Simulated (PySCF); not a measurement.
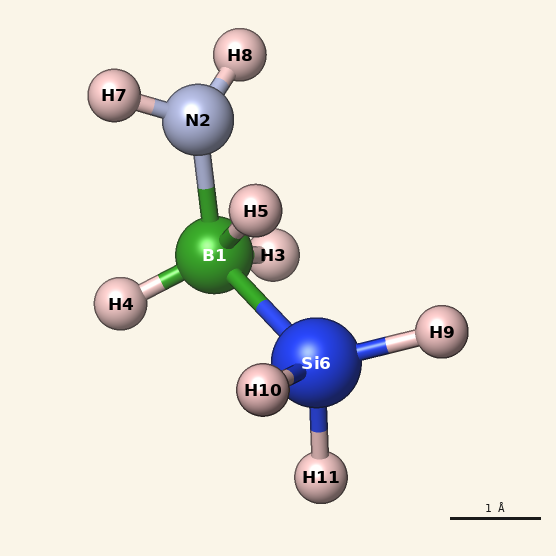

(Drawn from a calculation with PySCF.)

Orthographic view with a scale bar. Geometry: start.

Give an XYZ file in the frame of the picture: x to the right, y up, z towards the viewer, origin at the mean of the atomic positions.

```xyz
11
BH8NSi
B   -0.41   0.05  -0.74
N   -0.59   1.56  -0.18
H    0.25   0.05  -1.73
H   -1.45  -0.49  -0.83
H    0.05   0.55   0.42
Si   0.73  -1.15   0.70
H   -1.52   1.83   0.07
H   -0.12   2.29  -0.69
H    2.13  -0.81   0.98
H    0.14  -1.46   2.01
H    0.79  -2.43  -0.02
```

Cost: a run of the PBE0-D4/def2-SVP calculation behind this (11 atoms in its input) took 89 s of wall time on 4 threads of Arm Neoverse V1. The host was shared with other jobs.
